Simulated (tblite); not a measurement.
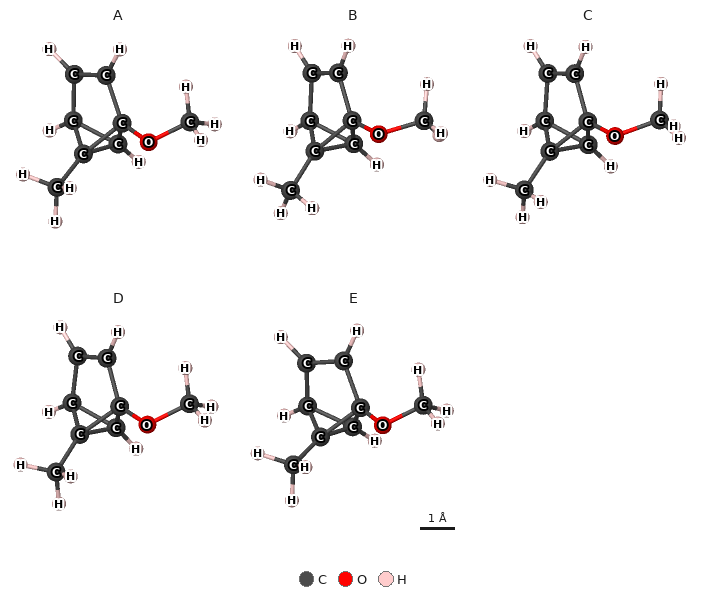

5 geometries from one relaxation of C₈H₁₀O, in shuffled order. A ball-and-stick model, seen at a tilt.

Level of theory: GFN2-xTB geometry optimisation, gas phase (tblite 0.8.0). 

Put them in the order of the run, from the start to the converged end.

E, A, D, C, B. They are steps 0, 9, 22, 57, 108, at +1.721 eV, +0.319 eV, +0.094 eV, +0.016 eV relative to the last. The largest move after the best rigid fit is that of an H atom, 0.83 Å. Largest moves by element: H 0.83 Å, O 0.41 Å, C 0.39 Å. Some distances before and after: C–C 1.359 → 1.459 Å, C–C 1.389 → 1.484 Å, C–O 1.319 → 1.381 Å, C–C 1.486 → 1.533 Å. Among the angles between lasting bonds that change: C–C–C 156.2° → 136.7°, C–C–C 97.6° → 109.2°, C–C–C 97.9° → 88.6°. Groups turn about C–C by about 40°, C–O by about 25°. Over 108 geometry steps the energy falls by 1.721 eV. The run took 0.63 s on 1 thread of Arm Neoverse V2, with other jobs on the host.
